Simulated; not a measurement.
# The band structure of 2H-ZrCl₂ 5 layers, 2H (AA') in an electric field

2H-ZrCl₂ 5 layers, 2H (AA'), with a = 3.374 Å in the plane. Calculated with the PBE functional (a plane-wave cutoff of 420 eV and 18 × 18 × 1 k-points). The field stands at right angles to the layer. Each panel has its zero at its own valence-band top.

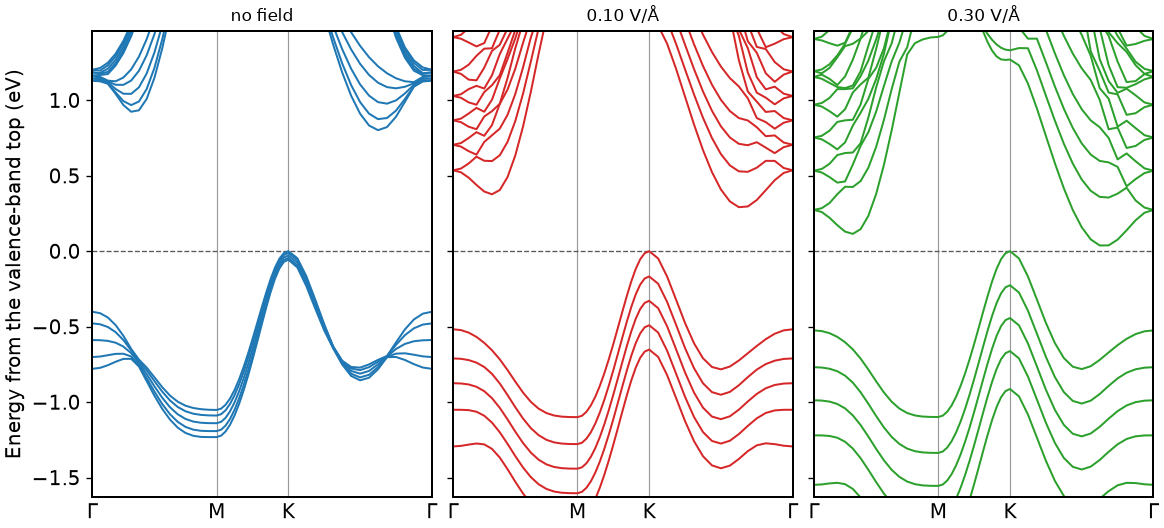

| field | gap on the path (eV) | smallest vertical gap (eV) | valence top | conduction bottom |
| --- | --- | --- | --- | --- |
| no field | 0.80 | 1.50 | K | between Γ and K (about 38 % of the way from Γ) |
| 0.10 V/Å | 0.29 | 0.97 | K | between Γ and K (about 38 % of the way from Γ) |
| 0.30 V/Å | 0.04 | 0.70 | K | between Γ and K (about 38 % of the way from Γ) |

The gap on this path is largest with no field, 0.80 eV, and smallest with 0.30 V/Å, 0.04 eV. Gaps from PBE tend to fall short of measured ones, often by a third or more.

Measured cost of the runs behind these results (PBE-D3(BJ), ZrCl2, 15 atoms, k-mesh 18×18×1, cutoff 420 eV), all on 4 threads of Arm Neoverse V1, shared host:

| run | runs | wall time |
| --- | --- | --- |
| SCF, bands and DOS | 1 | 95 s |
| SCF and bands | 2 | 97 s to 2.1 min each |
